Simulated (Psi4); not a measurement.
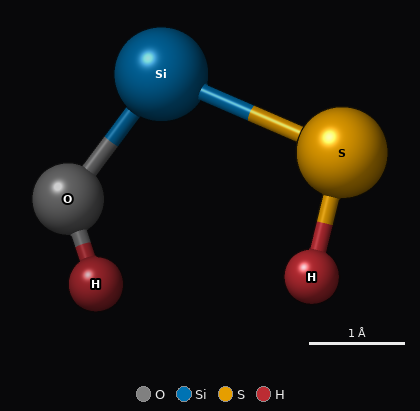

Fig. 1: The structure as given in the input (ball-and-stick view, seen at a tilt). Bond lengths as drawn: H–O 0.96 Å, H–S 1.35 Å, O–Si 1.65 Å and S–Si 2.18 Å.

**Excited-state calculation of SiH₂SO**

System: SiH₂SO, SMILES O[Si]S.
Method: TDA (RPBE)/2ZaPa-NR, RKS (Psi4 1.11).

The geometry comes from this level: PBE0-D4/def2-TZVP.

**Input file (job.py)**
```python
import psi4

psi4.set_memory(1600000000)
psi4.set_num_threads(1)
psi4.set_output_file('h2ossi.out', False)

mol = psi4.geometry("""
0 1
O     -1.194700    -0.658900    -0.325800
Si    -0.956800     0.951300    -0.079500
S      1.167700     1.118600     0.360300
H     -0.489400    -1.308100    -0.267200
H      1.523000    -0.176500     0.270700
symmetry c1
""")

psi4.set_options(dict(basis='2ZaPa-NR', scf_type='mem_df', tdscf_states=6, tdscf_tda=True, d_convergence=1e-10, maxiter=100))

e = psi4.energy("td-rpbe")
print(f'total energy {e:.8f} hartree = {e * 27.211386:.5f} eV')
```

Machine: 1 thread of AMD EPYC (Zen 3), 64 GiB of memory available, shared host.

Launch command:
```bash
python job.py
```

**What the program printed**
```
Psi4 1.11 release

   => Loading Basis Set <=

    Name: 2ZAPA-NR
    Role: ORBITAL
    Keyword: BASIS

         ---------------------------------------------------------
                                   SCF
                              RKS Reference
                        1 Threads,   1525 MiB Core
         ---------------------------------------------------------

  ==> Geometry <==

    Molecular point group: c1
    Full point group: C1

    Geometry (in Angstrom), charge = 0, multiplicity = 1:

       Center              X                  Y                   Z               Mass
    ------------   -----------------  -----------------  -----------------  -----------------
         O           -1.098470979333    -1.304659688703    -0.378234309066    15.994914619570
         SI          -0.860570979333     0.305540311297    -0.131934309066    27.976926534650
         S            1.263929020667     0.472840311297     0.307865690934    31.972071174400
         H           -0.393170979333    -1.953859688703    -0.319634309066     1.007825032230
         H            1.619229020667    -0.822259688703     0.218265690934     1.007825032230

  Running in c1 symmetry.

  Rotational constants: A =      0.68207  B =      0.14452  C =      0.11925 [cm^-1]
  Rotational constants: A =  20448.06412  B =   4332.47042  C =   3575.00898 [MHz]
  Nuclear repulsion =  133.931581772827599

  Charge       = 0
  Multiplicity = 1
  Electrons    = 40
  Nalpha       = 20
  Nbeta        = 20

  ==> Algorithm <==

  SCF Algorithm Type is MEM_DF.
  DIIS enabled.
  MOM disabled.
  Fractional occupation disabled.
  Guess Type is SAD.
  Energy threshold   = 1.00e-06
  Density threshold  = 1.00e-10
  Integral threshold = 1.00e-12

  ==> Primary Basis <==

  Basis Set: 2ZAPA-NR
    Blend: 2ZAPA-NR
    Number of shells: 38
    Number of basis functions: 84
    Number of Cartesian functions: 89
    Spherical Harmonics?: true
    Max angular momentum: 2

  ==> DFT Potential <==

   => LibXC <=

    Version 7.1.2

   => Composite Functional: RPBE <=

    RPBE GGA Exchange-Correlation Functional

    Deriv               =              1
    GGA                 =           TRUE
    Meta                =          FALSE

    Exchange Hybrid     =          FALSE
    MP2 Hybrid          =          FALSE

   => Exchange Functionals <=

    1.0000    XC_GGA_X_RPBE

   => Correlation Functionals <=

    1.0000     XC_GGA_C_PBE

   => LibXC Density Thresholds  <==

    XC_GGA_C_PBE:  1.00E-12
    XC_GGA_X_RPBE:  1.00E-15

   => Molecular Quadrature <=

    Radial Scheme          =       TREUTLER
    Pruning Scheme         =           NONE
    Nuclear Scheme         =       TREUTLER

    Blocking Scheme        =         OCTREE
    BS radius alpha        =              1
    Pruning alpha          =              1
    Radial Points          =             75
    Spherical Points       =            302
    Total Points           =         110181
    Total Blocks           =            880
    Max Points             =            256
    Max Functions          =             83
    Weights Tolerance      =       1.00E-15

   => Loading Basis Set <=

    Name: (2ZAPA-NR AUX)
    Role: JKFIT
    Keyword: DF_BASIS_SCF

  ==> Integral Setup <==

  DFHelper Memory: AOs need 0.029 GiB; user supplied 0.888 GiB.
  SCF_SUBTYPE=INCORE selected. In-core MEM_DF algorithm will be used.
  Using in-core AOs.

  ==> MemDFJK: Density-Fitted J/K Matrices <==

    J tasked:                   Yes
    K tasked:                    No
    wK tasked:                   No
    Memory [MiB]:               909
    Algorithm:                 Core
    Schwarz Cutoff:           1E-12
    Mask sparsity (%):       0.5102
    Fitting Condition:        1E-10

   => Auxiliary Basis Set <=

  Basis Set: (2ZAPA-NR AUX)
    Blend: AUG-CC-PVTZ-JKFIT
    Number of shells: 142
    Number of basis functions: 488
    Number of Cartesian functions: 601
    Spherical Harmonics?: true
    Max angular momentum: 4

  Cached 100.0% of DFT collocation blocks in 0.230 [GiB].

  Minimum eigenvalue in the overlap matrix is 2.2526453539E-03.
  Reciprocal condition number of the overlap matrix is 2.7376973447E-04.
    Using symmetric orthogonalization.

  ==> Pre-Iterations <==

  SCF Guess: Superposition of Atomic Densities via on-the-fly atomic UHF (no occupation information).

   -------------------------
    Irrep   Nso     Nmo
   -------------------------
     A         84      84
   -------------------------
    Total      84      84
   -------------------------

  ==> Iterations <==

                           Total Energy        Delta E     RMS |[F,P]|

   @DF-RKS iter SAD:  -763.71686250269272   -7.63717e+02   0.00000e+00
   @DF-RKS iter   1:  -763.81932099638118   -1.02458e-01   9.81144e-03 DIIS/ADIIS
   @DF-RKS iter   2:  -761.83178809822448    1.98753e+00   2.43975e-02 DIIS/ADIIS
   @DF-RKS iter   3:  -764.04564937267514   -2.21386e+00   3.44844e-03 DIIS/ADIIS
   @DF-RKS iter   4:  -764.08230527854334   -3.66559e-02   2.31640e-03 DIIS/ADIIS
   @DF-RKS iter   5:  -764.10727608731668   -2.49708e-02   5.81872e-04 DIIS/ADIIS
   @DF-RKS iter   6:  -764.10879828621660   -1.52220e-03   1.98748e-04 DIIS/ADIIS
   @DF-RKS iter   7:  -764.10899362878570   -1.95343e-04   5.33639e-05 DIIS
   @DF-RKS iter   8:  -764.10900441786987   -1.07891e-05   1.01112e-05 DIIS
   @DF-RKS iter   9:  -764.10900475918629   -3.41316e-07   2.61393e-06 DIIS
   @DF-RKS iter  10:  -764.10900478573296   -2.65467e-08   7.40243e-07 DIIS
   @DF-RKS iter  11:  -764.10900478771111   -1.97815e-09   2.00892e-07 DIIS
   @DF-RKS iter  12:  -764.10900478786141   -1.50294e-10   1.80015e-08 DIIS
   @DF-RKS iter  13:  -764.10900478786311   -1.70530e-12   1.94857e-09 DIIS
   @DF-RKS iter  14:  -764.10900478786448   -1.36424e-12   8.61300e-10 DIIS
   @DF-RKS iter  15:  -764.10900478786414    3.41061e-13   3.78174e-10 DIIS
   @DF-RKS iter  16:  -764.10900478786266    1.47793e-12   2.70360e-11 DIIS
  Energy and wave function converged.

  ==> Post-Iterations <==

   Electrons on quadrature grid:
      Ntotal   =   39.9999984648 ; deviation = -1.535e-06

    Orbital Energies [Eh]
    ---------------------

    Doubly Occupied:

       1A    -88.082568     2A    -65.482272     3A    -18.810167
       4A     -7.687707     5A     -5.701479     6A     -5.695757
       7A     -5.693752     8A     -5.097512     9A     -3.503665
      10A     -3.501702    11A     -3.497040    12A     -0.950579
      13A     -0.676468    14A     -0.528499    15A     -0.416877
      16A     -0.369756    17A     -0.331511    18A     -0.298172
      19A     -0.251403    20A     -0.225309

    Virtual:

      21A     -0.095328    22A     -0.049054    23A     -0.040578
      24A     -0.012686    25A      0.015526    26A      0.024384
      27A      0.029833    28A      0.039155    29A      0.054322
      30A      0.061201    31A      0.071619    32A      0.084367
      33A      0.113286    34A      0.119511    35A      0.136838
      36A      0.151104    37A      0.155172    38A      0.212531
      39A      0.237086    40A      0.263867    41A      0.282137
      42A      0.339370    43A      0.346866    44A      0.390548
      45A      0.390814    46A      0.452222    47A      0.452862
      48A      0.478670    49A      0.537720    50A      0.558161
      51A      0.590604    52A      0.652033    53A      0.669265
      54A      0.684919    55A      0.744751    56A      0.808569
      57A      0.832612    58A      0.939909    59A      1.074355
      60A      1.097594    61A      1.152541    62A      1.197760
      63A      1.414214    64A      1.477180    65A      1.501853
      66A      1.534834    67A      1.818505    68A      2.133946
      69A      2.187352    70A      2.268956    71A      2.288104
      72A      2.340972    73A      2.359310    74A      2.462031
      75A      2.688227    76A      2.826453    77A      2.923021
      78A      3.119961    79A      3.418323    80A      3.425881
      81A      3.499903    82A      3.512114    83A      3.641011
      84A      3.713105

    Final Occupation by Irrep:
              A
    DOCC [    20 ]
    NA   [    20 ]
    NB   [    20 ]

  @DF-RKS Final Energy:  -764.10900478786266

   => Energetics <=

    Nuclear Repulsion Energy =            133.9315817728275988
    One-Electron Energy =               -1322.5240868586529359
    Two-Electron Energy =                 480.3497910835554876
    DFT Exchange-Correlation Energy =     -55.8662907855927031
    Empirical Dispersion Energy =           0.0000000000000000
    VV10 Nonlocal Energy =                  0.0000000000000000
    Total Energy =                       -764.1090047878626592

Computation Completed

Properties will be evaluated at   0.000000,   0.000000,   0.000000 [a0]

Properties computed using the SCF density matrix

 Multipole Moments:

 ------------------------------------------------------------------------------------
     Multipole            Electronic (a.u.)      Nuclear  (a.u.)        Total (a.u.)
 ------------------------------------------------------------------------------------

 L = 1.  Multiply by 2.5417464519 to convert [e a0] to [Debye]
 Dipole X            :         -0.8018394            1.1587060            0.3568667
 Dipole Y            :          1.8728901           -2.5896572           -0.7167670
 Dipole Z            :          0.0733448           -0.0915995           -0.0182547
 Magnitude           :                                                    0.8009007

 ------------------------------------------------------------------------------------

	total time  =          9 seconds =       0.15 minutes

******************************************************************************************
**********                               WARNING                                **********
**********       The names of excited state variables changed between 1.5       **********
**********     and 1.6. For a quick solution, remove the symmetry specifier     **********
**********   from the variable name. For full details, see 'Notes on Psivars'   **********
**********                        in the documentation.                         **********
******************************************************************************************

         ---------------------------------------------------------
                         TDSCF excitation energies
         ---------------------------------------------------------

  ==> Options <==

     Residual threshold  : 1.0000e-08
     Initial guess       : denominators
     Reference           : RHF
     Solver type         : TDA (Davidson)

  ==> Requested Excitations <==

      6 singlet states with A symmetry

  ==> Seeking the lowest 6 singlet states with A symmetry

                         Generalized Davidson Solver

  ==> Options <==

    Max number of iterations        = 60
    Eigenvector tolerance           = 1.0000e-08
    Max number of expansion vectors = 2400

  => Iterations <=
                           Max[D[value]]     Max[|R|]   # vectors
  DavidsonSolver iter   1:   2.15410e-01  7.65575e-02     24
  DavidsonSolver iter   2:   8.92400e-03  1.18870e-02     30
  DavidsonSolver iter   3:   1.10473e-04  1.84357e-03     36
  DavidsonSolver iter   4:   3.20659e-06  2.17720e-04     42
  DavidsonSolver iter   5:   2.97703e-08  2.00684e-05     48
  DavidsonSolver iter   6:   2.17645e-10  8.65818e-07     54
  DavidsonSolver iter   7:   5.07649e-13  3.61900e-08     58
  DavidsonSolver iter   8:   8.88178e-16  2.35389e-09     61      Converged

******************************************************************************************
**********                               WARNING                                **********
**********  Length-gauge rotatory strengths are **NOT** gauge-origin invariant  **********
******************************************************************************************

                                    Excitation Energy         Total Energy        Oscillator Strength             Rotatory Strength
     #   Sym: GS->ES (Trans)        au              eV              au          au (length)    au (velocity)    au (length)    au (velocity)
    ---- -------------------- --------------- --------------- --------------- --------------- --------------- --------------- ---------------
     1        A->A (1 A)       0.15964         4.34414        -763.94936       0.0501          0.0003         -0.0000         -0.0001
     2        A->A (1 A)       0.18040         4.90883        -763.92861       0.0176          0.0082         -0.0001         -0.0000
     3        A->A (1 A)       0.18361         4.99619        -763.92540       0.0510          0.0001          0.0000          0.0000
     4        A->A (1 A)       0.19734         5.37000        -763.91166       0.0619          0.0398          0.0001          0.0002
     5        A->A (1 A)       0.20563         5.59546        -763.90338       0.0093          0.0154          0.0000          0.0000
     6        A->A (1 A)       0.21377         5.81707        -763.89523       0.0069          0.0120         -0.0001         -0.0001

Contributing excitations
Only contributions with abs(coeff) > 1.00e-01 will be printed:

Excited State    1 (1 A):   0.15964 au   285.41 nm f = 0.0501
  Sums of squares: Xssq =  1.000000e+00
     18a  ->  21a     0.243528 ( 5.931%)
     20a  ->  21a     0.955989 (91.391%)

Excited State    2 (1 A):   0.18040 au   252.57 nm f = 0.0176
  Sums of squares: Xssq =  1.000000e+00
     19a  ->  21a    -0.467647 (21.869%)
     20a  ->  22a    -0.861203 (74.167%)
     20a  ->  23a    -0.117064 ( 1.370%)

Excited State    3 (1 A):   0.18361 au   248.16 nm f = 0.0510
  Sums of squares: Xssq =  1.000000e+00
     19a  ->  21a    -0.808480 (65.364%)
     20a  ->  22a     0.465057 (21.628%)
     20a  ->  23a     0.143891 ( 2.070%)
     20a  ->  24a     0.271943 ( 7.395%)

Excited State    4 (1 A):   0.19734 au   230.88 nm f = 0.0619
  Sums of squares: Xssq =  1.000000e+00
     20a  ->  22a     0.162138 ( 2.629%)
     20a  ->  23a    -0.953541 (90.924%)
     20a  ->  24a     0.159667 ( 2.549%)

Excited State    5 (1 A):   0.20563 au   221.58 nm f = 0.0093
  Sums of squares: Xssq =  1.000000e+00
     19a  ->  22a     0.960983 (92.349%)
     19a  ->  23a     0.270888 ( 7.338%)

Excited State    6 (1 A):   0.21377 au   213.14 nm f = 0.0069
  Sums of squares: Xssq =  1.000000e+00
     18a  ->  21a    -0.256818 ( 6.596%)
     19a  ->  22a     0.266320 ( 7.093%)
     19a  ->  23a    -0.920099 (84.658%)

******************************************************************************************
**********                               WARNING                                **********
**********       The names of excited state variables changed between 1.5       **********
**********     and 1.6. For a quick solution, remove the symmetry specifier     **********
**********   from the variable name. For full details, see 'Notes on Psivars'   **********
**********                        in the documentation.                         **********
******************************************************************************************
```

**Standard output**
```
total energy -764.10900479 hartree = -20792.46508 eV
```

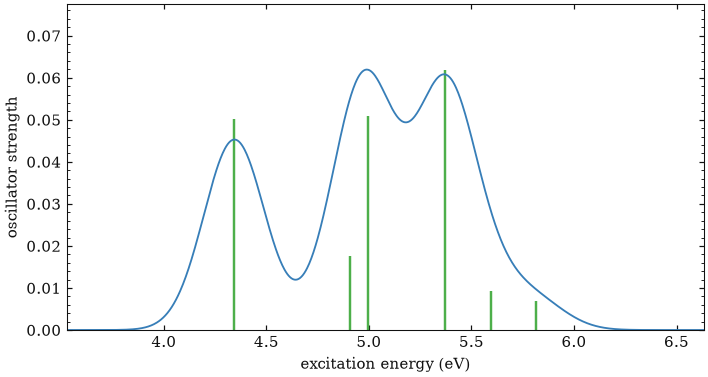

Fig. 2: Computed excitations as sticks (degenerate states added up, dark ones marked on the axis), with a Gaussian envelope of 0.35 eV full width at half maximum, scaled to the tallest. Of the 6 states the lowest lies at 4.34 eV (f = 0.050); the strongest line is at 5.37 eV, or 231 nm (f = 0.062).

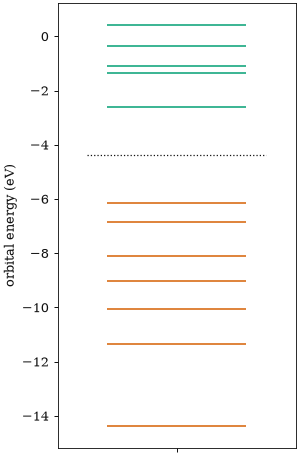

Fig. 3: Orbital energies near the frontier; the dotted line parts filled from empty levels, and levels within 0.02 eV of each other stand side by side. Highest filled −6.13 eV, lowest empty −2.59 eV, 3.54 eV apart.

**Results in brief**

```tsv
quantity	value
outcome	converged
total energy	−764.109005 hartree
basis functions	84
HOMO	−6.13 eV
LUMO	−2.59 eV
dipole moment	2.04 D
lowest excitation	4.34 eV
wall time	34 s
peak memory	0.5 GiB
```

Settings chosen away from the usual ones: d_convergence set to 1e-10.
